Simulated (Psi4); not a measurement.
## Excited-state calculation of COS

The run: excited-state calculation of COS, SMILES O=C=S. Method and program: TDDFT (PBE)/cc-pVTZ, RKS (Psi4 1.11).

The geometry comes from this level: GFN2-xTB.

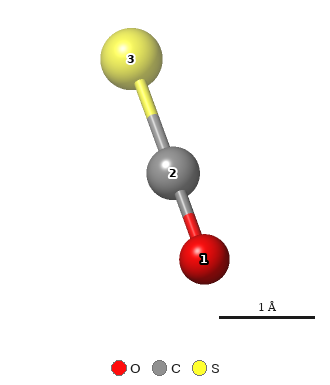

The structure as given in the input (ball-and-stick view, seen at an oblique angle; atoms are numbered from 1 in the order of the input). Bond lengths as drawn: C–O 1.15 Å and C–S 1.54 Å.

Results in brief

| quantity | value |
| --- | --- |
| outcome | converged |
| total energy | −511.314017 hartree |
| basis functions | 94 |
| HOMO | −7.45 eV |
| LUMO | −1.67 eV |
| dipole moment | 0.66 D |
| lowest excitation | 5.78 eV |
| hardware | 1 thread of Intel Xeon (Sapphire Rapids), 16 GiB of memory available, shared host |
| wall time | 24 s |
| peak memory | 0.74 GiB |

Input file (job.py)
```python
import psi4

psi4.set_memory(1600000000)
psi4.set_num_threads(1)
psi4.core.set_output_file('output.dat', False)

molecule = psi4.geometry("""
0 1
O      0.917690     0.682680     0.579560
C      0.092740     0.066300     0.058350
S     -1.010430    -0.748980    -0.637910
symmetry c1
""")

options = {'basis': 'cc-pVTZ', 'puream': True, 'scf_type': 'df', 'dft_radial_points': 99, 'dft_spherical_points': 590, 'df_basis_scf': 'cc-pvdz-jkfit', 'save_jk': True}
psi4.set_options(options)

from psi4.driver.procrouting.response.scf_response import tdscf_excitations
energy_value, wavefunction = psi4.energy("pbe", molecule=molecule, return_wfn=True)
states = tdscf_excitations(wavefunction, states=4, tda=False)
for k, s in enumerate(states, 1):
    print(f"root {k}: {s['EXCITATION ENERGY'] * 27.211386:.4f} eV  f = {s['OSCILLATOR STRENGTH (LEN)']:.4f}  {s['SYMMETRY']}")
print('E =', round(energy_value, 9))
```

Launched with:
```bash
python job.py
```

What the program printed
```
=> Loading Basis Set <=

    Name: CC-PVTZ
    Role: ORBITAL
    Keyword: BASIS

         ---------------------------------------------------------
                                   SCF
                              RKS Reference
                        1 Threads,   1525 MiB Core
         ---------------------------------------------------------

  ==> Geometry <==

    Molecular point group: c1
    Full point group: Cs

    Geometry (in Angstrom), charge = 0, multiplicity = 1:

       Center              X                  Y                   Z               Mass
    ------------   -----------------  -----------------  -----------------  -----------------
         O            1.409654044149     0.888866773030     0.000000000000    15.994914619570
         C            0.434820839922     0.270945341992     0.000000000000    12.000000000000
         S           -0.868418752320    -0.546373494273    -0.000000000000    31.972071174400

  Running in c1 symmetry.

  Rotational constants: A = 183033.19765  B =      0.20754  C =      0.20754 [cm^-1]
  Rotational constants: A = 5487197221.78253  B =   6221.80340  C =   6221.79635 [MHz]
  Nuclear repulsion =   80.187879623294720

  Charge       = 0
  Multiplicity = 1
  Electrons    = 30
  Nalpha       = 15
  Nbeta        = 15

  ==> Algorithm <==

  SCF Algorithm Type is DF.
  DIIS enabled.
  MOM disabled.
  Fractional occupation disabled.
  Guess Type is SAD.
  Energy threshold   = 1.00e-06
  Density threshold  = 1.00e-06
  Integral threshold = 1.00e-12

  ==> Primary Basis <==

  Basis Set: CC-PVTZ
    Blend: CC-PVTZ
    Number of shells: 32
    Number of basis functions: 94
    Number of Cartesian functions: 109
    Spherical Harmonics?: true
    Max angular momentum: 3

  ==> DFT Potential <==

   => LibXC <=

    Version 7.1.2

   => Composite Functional: PBE <=

    PBE GGA Exchange-Correlation Functional

    Deriv               =              1
    GGA                 =           TRUE
    Meta                =          FALSE

    Exchange Hybrid     =          FALSE
    MP2 Hybrid          =          FALSE

   => Exchange Functionals <=

    1.0000     XC_GGA_X_PBE

   => Correlation Functionals <=

    1.0000     XC_GGA_C_PBE

   => LibXC Density Thresholds  <==

    XC_GGA_C_PBE:  1.00E-12
    XC_GGA_X_PBE:  1.00E-15

   => Molecular Quadrature <=

    Radial Scheme          =       TREUTLER
    Pruning Scheme         =           NONE
    Nuclear Scheme         =       TREUTLER

    Blocking Scheme        =         OCTREE
    BS radius alpha        =              1
    Pruning alpha          =              1
    Radial Points          =             99
    Spherical Points       =            590
    Total Points           =         164730
    Total Blocks           =           1278
    Max Points             =            256
    Max Functions          =             94
    Weights Tolerance      =       1.00E-15

   => Loading Basis Set <=

    Name: CC-PVDZ-JKFIT
    Role: JKFIT
    Keyword: DF_BASIS_SCF

  ==> Integral Setup <==

  DFHelper Memory: AOs need 0.019 GiB; user supplied 0.720 GiB.
  SCF_SUBTYPE=INCORE selected. In-core MEM_DF algorithm will be used.
  Using in-core AOs.

  ==> MemDFJK: Density-Fitted J/K Matrices <==

    J tasked:                   Yes
    K tasked:                    No
    wK tasked:                   No
    Memory [MiB]:               737
    Algorithm:                 Core
    Schwarz Cutoff:           1E-12
    Mask sparsity (%):       0.0000
    Fitting Condition:        1E-10

   => Auxiliary Basis Set <=

  Basis Set: CC-PVDZ-JKFIT
    Blend: CC-PVDZ-JKFIT
    Number of shells: 84
    Number of basis functions: 252
    Number of Cartesian functions: 292
    Spherical Harmonics?: true
    Max angular momentum: 3

  Cached 100.0% of DFT collocation blocks in 0.398 [GiB].

  Minimum eigenvalue in the overlap matrix is 1.1591394369E-03.
  Reciprocal condition number of the overlap matrix is 2.5554682058E-04.
    Using symmetric orthogonalization.

  ==> Pre-Iterations <==

  SCF Guess: Superposition of Atomic Densities via on-the-fly atomic UHF (no occupation information).

   -------------------------
    Irrep   Nso     Nmo
   -------------------------
     A         94      94
   -------------------------
    Total      94      94
   -------------------------

  ==> Iterations <==

                           Total Energy        Delta E     RMS |[F,P]|

   @DF-RKS iter SAD:  -511.10854237769001   -5.11109e+02   0.00000e+00
   @DF-RKS iter   1:  -511.09018974187939    1.83526e-02   7.74109e-03 DIIS/ADIIS
   @DF-RKS iter   2:  -509.99859153490604    1.09160e+00   1.70262e-02 DIIS/ADIIS
   @DF-RKS iter   3:  -511.24523757359214   -1.24665e+00   4.16995e-03 DIIS/ADIIS
   @DF-RKS iter   4:  -511.29015338841100   -4.49158e-02   2.47194e-03 DIIS/ADIIS
   @DF-RKS iter   5:  -511.30556564234769   -1.54123e-02   1.25890e-03 DIIS/ADIIS
   @DF-RKS iter   6:  -511.31398140902633   -8.41577e-03   9.46733e-05 DIIS
   @DF-RKS iter   7:  -511.31401339698220   -3.19880e-05   2.97365e-05 DIIS
   @DF-RKS iter   8:  -511.31401668684794   -3.28987e-06   4.48287e-06 DIIS
   @DF-RKS iter   9:  -511.31401676267177   -7.58238e-08   4.00436e-07 DIIS
  Energy and wave function converged.

  ==> Post-Iterations <==

   Electrons on quadrature grid:
      Ntotal   =   29.9999999412 ; deviation = -5.878e-08

    Orbital Energies [Eh]
    ---------------------

    Doubly Occupied:

       1A    -88.112497     2A    -18.832198     3A    -10.030864
       4A     -7.713365     5A     -5.736396     6A     -5.729735
       7A     -5.729735     8A     -1.050546     9A     -0.759590
      10A     -0.489913    11A     -0.430325    12A     -0.430325
      13A     -0.424876    14A     -0.273844    15A     -0.273843

    Virtual:

      16A     -0.061510    17A     -0.061503    18A      0.023195
      19A      0.096918    20A      0.200959    21A      0.235990
      22A      0.235990    23A      0.287517    24A      0.287517
      25A      0.297626    26A      0.297631    27A      0.309935
      28A      0.428918    29A      0.428921    30A      0.478124
      31A      0.588189    32A      0.610209    33A      0.621266
      34A      0.621266    35A      0.627885    36A      0.627928
      37A      0.953856    38A      1.055418    39A      1.055430
      40A      1.100883    41A      1.391482    42A      1.391482
      43A      1.425229    44A      1.443101    45A      1.443102
      46A      1.470177    47A      1.470188    48A      1.558377
      49A      1.558377    50A      1.712553    51A      1.712553
      52A      1.753636    53A      1.788927    54A      1.788948
      55A      1.802365    56A      1.802366    57A      1.826756
      58A      2.014775    59A      2.014778    60A      2.066865
      61A      2.349043    62A      2.349078    63A      2.438146
      64A      2.543175    65A      2.543175    66A      2.693664
      67A      2.805269    68A      2.805269    69A      2.900967
      70A      2.900967    71A      2.980484    72A      2.980494
      73A      3.439289    74A      3.535211    75A      3.535214
      76A      3.687300    77A      4.062018    78A      4.062041
      79A      4.584131    80A      4.979807    81A      4.979807
      82A      5.065669    83A      5.376523    84A      5.376523
      85A      6.116154    86A      6.116154    87A      6.251120
      88A      6.374053    89A      6.374067    90A      6.669390
      91A      6.669396    92A      6.878937    93A      7.977970
      94A     13.665633

    Final Occupation by Irrep:
              A
    DOCC [    15 ]
    NA   [    15 ]
    NB   [    15 ]

  @DF-RKS Final Energy:  -511.31401676267177

   => Energetics <=

    Nuclear Repulsion Energy =             80.1878796232947195
    One-Electron Energy =                -863.0243284425984029
    Two-Electron Energy =                 310.8751614245021528
    DFT Exchange-Correlation Energy =     -39.3527293678702890
    Empirical Dispersion Energy =           0.0000000000000000
    VV10 Nonlocal Energy =                  0.0000000000000000
    Total Energy =                       -511.3140167626717698

Computation Completed

Properties will be evaluated at   0.000000,   0.000000,   0.000000 [a0]

Properties computed using the SCF density matrix

 Multipole Moments:

 ------------------------------------------------------------------------------------
     Multipole            Electronic (a.u.)      Nuclear  (a.u.)        Total (a.u.)
 ------------------------------------------------------------------------------------

 L = 1.  Multiply by 2.5417464519 to convert [e a0] to [Debye]
 Dipole X            :         -0.2028266           -0.0161433           -0.2189699
 Dipole Y            :         -0.1286758           -0.0101472           -0.1388230
 Dipole Z            :         -0.0000000           -0.0000000           -0.0000000
 Magnitude           :                                                    0.2592675

 ------------------------------------------------------------------------------------

	total time  =          6 seconds =       0.10 minutes

******************************************************************************************
**********                               WARNING                                **********
**********       The names of excited state variables changed between 1.5       **********
**********     and 1.6. For a quick solution, remove the symmetry specifier     **********
**********   from the variable name. For full details, see 'Notes on Psivars'   **********
**********                        in the documentation.                         **********
******************************************************************************************

         ---------------------------------------------------------
                         TDSCF excitation energies
         ---------------------------------------------------------

  ==> Options <==

     Residual threshold  : 1.0000e-04
     Initial guess       : denominators
     Reference           : RHF
     Solver type         : RPA (Hamiltonian)

  ==> Requested Excitations <==

      4 singlet states with A symmetry

  ==> Seeking the lowest 4 singlet states with A symmetry

                        Generalized Hamiltonian Solver

  ==> Options <==

    Max number of iterations        = 60
    Eigenvector tolerance           = 1.0000e-04
    Max number of expansion vectors = 800

  => Iterations <=
                              Max[D[value]]     Max[|R|]   # vectors
  HamiltonianSolver iter   1:   3.12465e-01  1.17108e-01     16
  HamiltonianSolver iter   2:   4.35515e-03  4.91514e-02     20
  HamiltonianSolver iter   3:   2.04739e-04  1.62530e-02     28
  HamiltonianSolver iter   4:   1.99632e-05  6.95585e-03     34
  HamiltonianSolver iter   5:   2.76113e-06  2.55685e-03     40
  HamiltonianSolver iter   6:   4.12104e-07  1.07744e-03     46
  HamiltonianSolver iter   7:   6.57469e-08  4.09735e-04     48
  HamiltonianSolver iter   8:   8.75900e-09  1.21079e-04     50
  HamiltonianSolver iter   9:   9.97490e-10  4.08344e-05     52      Converged

******************************************************************************************
**********                               WARNING                                **********
**********  Length-gauge rotatory strengths are **NOT** gauge-origin invariant  **********
******************************************************************************************

                                    Excitation Energy         Total Energy        Oscillator Strength             Rotatory Strength
     #   Sym: GS->ES (Trans)        au              eV              au          au (length)    au (velocity)    au (length)    au (velocity)
    ---- -------------------- --------------- --------------- --------------- --------------- --------------- --------------- ---------------
     1        A->A (1 A)       0.21234         5.77799        -511.10168       0.0000          0.0000          0.0000         -0.0000
     2        A->A (1 A)       0.22152         6.02780        -511.09250       0.0000          0.0000          0.0000         -0.0000
     3        A->A (1 A)       0.22152         6.02780        -511.09250       0.0000          0.0000         -0.0000          0.0000
     4        A->A (1 A)       0.30788         8.37789        -511.00613       0.0015          0.0004          0.0000          0.0000

Contributing excitations and de-excitations
Only contributions with abs(coeff) > 1.00e-01 will be printed:

Excited State    1 (1 A):   0.21234 au   214.58 nm f = 0.0000
  Sums of squares: Xssq =  1.000000e+00; Yssq =  2.662682e-08; Xssq - Yssq =  1.000000e+00
     14a  ->  16a     0.707329 (50.031%)
     15a  ->  17a    -0.706884 (49.969%)

Excited State    2 (1 A):   0.22152 au   205.69 nm f = 0.0000
  Sums of squares: Xssq =  1.000736e+00; Yssq =  7.361254e-04; Xssq - Yssq =  1.000000e+00
     14a  ->  16a    -0.706851 (49.964%)
     15a  ->  17a    -0.707297 (50.027%)

Excited State    3 (1 A):   0.22152 au   205.69 nm f = 0.0000
  Sums of squares: Xssq =  1.000736e+00; Yssq =  7.361272e-04; Xssq - Yssq =  1.000000e+00
     14a  ->  17a    -0.707039 (49.990%)
     15a  ->  16a     0.707109 (50.000%)

Excited State    4 (1 A):   0.30788 au   147.99 nm f = 0.0015
  Sums of squares: Xssq =  1.001130e+00; Yssq =  1.130172e-03; Xssq - Yssq =  1.000000e+00
     15a  ->  18a    -0.993328 (98.670%)

******************************************************************************************
**********                               WARNING                                **********
**********       The names of excited state variables changed between 1.5       **********
**********     and 1.6. For a quick solution, remove the symmetry specifier     **********
**********   from the variable name. For full details, see 'Notes on Psivars'   **********
**********                        in the documentation.                         **********
******************************************************************************************
```

Standard output
```
root 1: 5.7780 eV  f = 0.0000  A
root 2: 6.0278 eV  f = 0.0000  A
root 3: 6.0278 eV  f = 0.0000  A
root 4: 8.3779 eV  f = 0.0015  A
E = -511.314016763
```

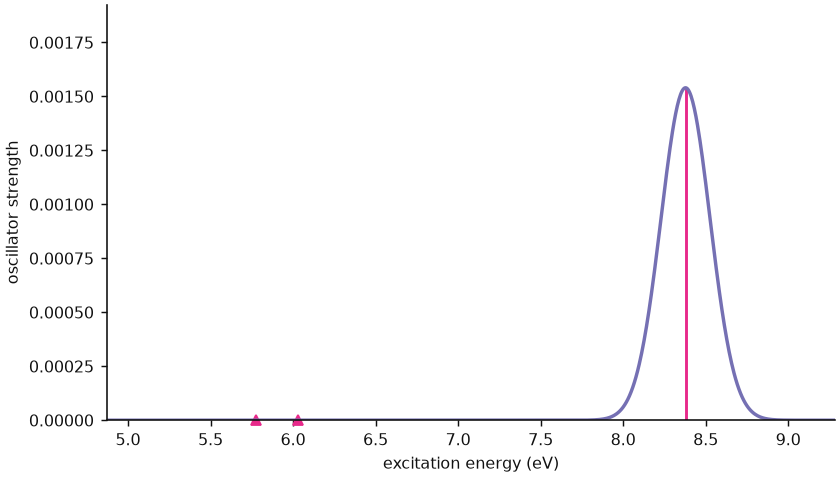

Computed excitations as sticks (degenerate states added up, dark ones marked on the axis), with a Gaussian envelope of 0.35 eV full width at half maximum, scaled to the tallest. Of the 4 states the lowest lies at 5.78 eV (f = 0.000); the strongest line is at 8.38 eV, or 148 nm (f = 0.002).

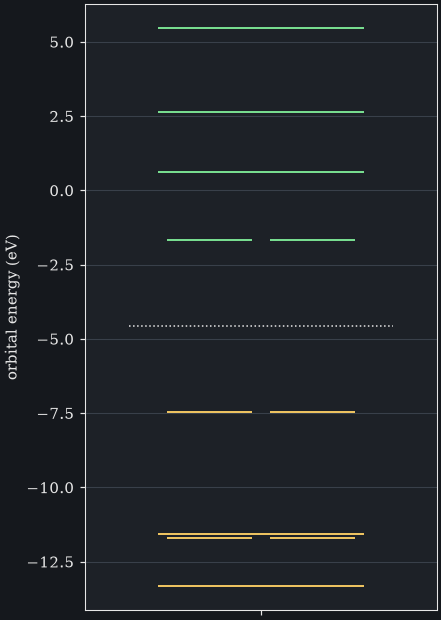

Orbital energies near the frontier; the dotted line parts filled from empty levels, and levels within 0.02 eV of each other stand side by side. Highest filled −7.45 eV, lowest empty −1.67 eV, 5.78 eV apart.
